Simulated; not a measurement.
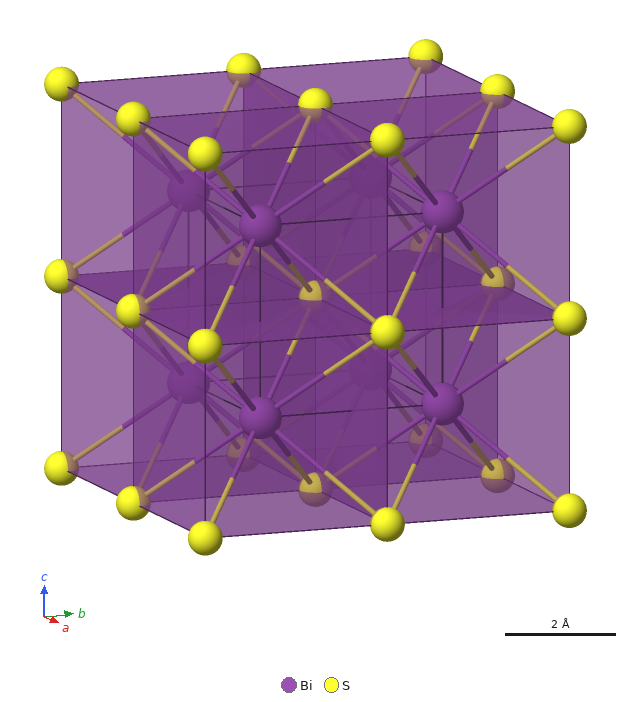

The structure as given in the input (polyhedral view of the cell of the calculation, seen slightly off an axis; polyhedra are completed across the faces of the cell). An atom can appear more than once, as a periodic image.

# Run report: BiS, single-point calculation

- system: BiS (Pm-3m, 2 atoms in the cell)
- method: DFT, PBE, plane waves, PAW

The structure was built on a prototype by a generator; it need not be a known phase.

### Input
```yaml
crystal:
  lattice:
    - [3.5798271504, 0.0, 0.0]
    - [0.0, 3.5798271504, 0.0]
    - [0.0, 0.0, 3.5798271504]
  atoms:
    - { symbol: Bi, position: [0.0, 0.0, 0.0] }
    - { symbol: S, position: [0.5, 0.5, 0.5] }
basis:
  ecutwfc: 420
  ecutrho_ratio: 4
kpoints:
  mp_grid: { grid: [10, 10, 10], kspacing: 0.3 }
hamiltonian:
  xc: pbe
scf:
  occupations: { method: gaussian, width: 0.05 }
  max_iter: 75
output:
  forces: true
  stress: true
```

Launch command:
```bash
dft run input.yaml --threads 2 --pin off --max-ram 2662MiB --backend cpu --events-out ev --progress --plain --runs-dir out
```

### Log
```
Error: invalid value for `kpoints.mp_grid.kspacing`: mutually exclusive with `grid` — set one or the other
```

### Outcome

```csv
quantity,value
outcome,refused by the program
space group (tolerance 0.01 Å),Pm-3m (221)
hardware,"2 threads of Intel Xeon (Granite Rapids), 64 GiB of memory available, shared host"
```

A setting was made wrong on purpose: a mesh with a zero or a mesh and a spacing (`kpoints.mp_grid.kspacing`). The program refused the input: “invalid value for `kpoints.mp_grid.kspacing`: mutually exclusive with `grid` — set one or the other”

Run time: the run behind this (2 atoms in its input) lasted 0.04 s of wall time on 2 threads of Intel Xeon 6975P-C (Granite Rapids). The machine was shared with other jobs. The program was a development build.
